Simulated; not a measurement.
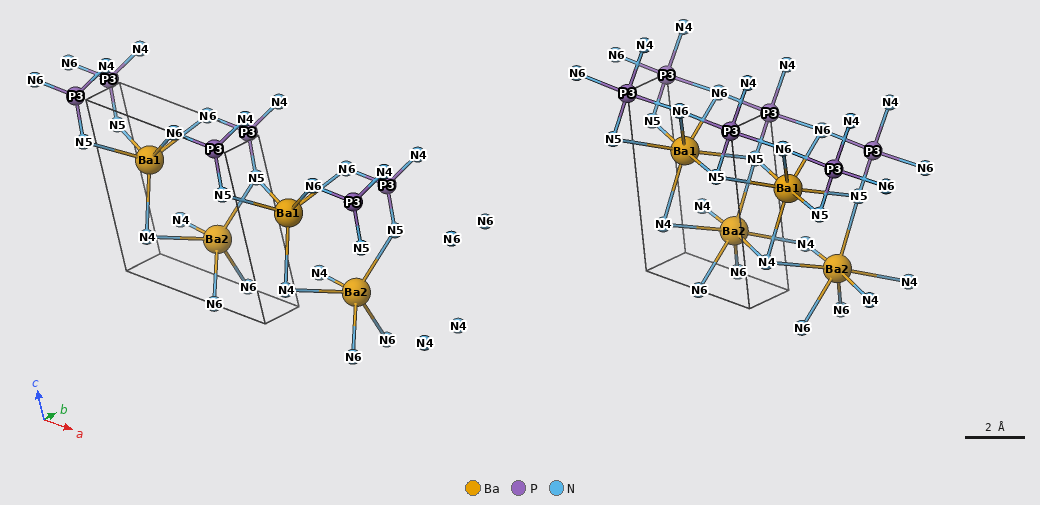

Two geometries of crystalline Ba$_{2}$PN$_{3}$ (built on the Sr2PdO3-71 type type), drawn at one scale. One is the start of a relaxation, the other its converged end. A ball-and-stick model of the cell of the calculation, reduced to other axes, repeated 2 × 1 × 1 with one cell outlined, seen slightly off an axis. Lengths and directions refer to the drawn axes.

Theory: DFT, PBEsol, plane waves, PAW. (plane-wave cutoff 420 eV; k-point mesh 6 × 6 × 6; occupations fermi dirac; smearing width 0.05 eV; no spin polarisation; cell and atoms relaxed; force threshold 0.01 eV/Å; at most 120 steps)

Q: Which of the two is the end point?

A: The left one is the relaxed one. Case: shaken. The largest move relative to the cell is that of N6, 0.62 Å along [3 1 0]. Largest moves by element: N 0.62 Å, P 0.41 Å, Ba 0.40 Å. The volume changes by +12.7 %, with a 3.928 → 5.325 Å (+35.6 %), b 4.122 → 3.798 Å (−7.9 %), c 6.851 → 6.520 Å (−4.8 %), α 106.8° → 106.0°, β 105.6° → 113.4°, γ 90.4° → 92.3°. Some distances before and after: P3–N6 2.013 → 3.731 Å, Ba2–N4 2.855 → 3.999 Å, Ba1–N5 2.722 → 3.780 Å, Ba1–N5 (another image) 2.983 → 3.999 Å. Bonds break, among them: Ba1–N5 (2.72 → 3.78 Å), Ba1–N5 (2.98 → 4.00 Å), Ba2–N4 (2.86 → 4.00 Å), Ba2–N4 (2.88 → 3.78 Å). Bond angles that change, for instance: N4–P3–N5 175.2° → 123.1°, Ba1–N4–P3 177.2° → 135.8°, Ba1–N6–Ba2 176.6° → 136.1°. The space group (tolerance 0.01 Å) goes from P1 (No. 1) to Cm (No. 8). Over 23 accepted moves (31 points after the start) the energy falls by 2.690 eV per cell of the calculation. The largest force component goes from 2 to 0.0041 eV/Å. Pressure: −2.86 GPa at the start and 0.00 GPa at the end. The line search rejected the trial steps at points 1, 21, 23, 26 of the run. The SCF was repeated 4 times at an unchanged geometry on a basis and grid sized afresh for the cell, which shifted the energy by 0.227 eV per cell of the calculation at most.

The PBEsol relaxation behind this (6 atoms in its input) needed 12 min (wall time) on 2 threads of Arm Neoverse V2, with a peak memory of 0.6 GiB. Command: `dft run input.yaml --threads 2 --pin off --max-ram 2211MiB --backend cpu --events-out ev --progress --plain --runs-dir out`. The host was shared, so the time is rough. The program was a development build.
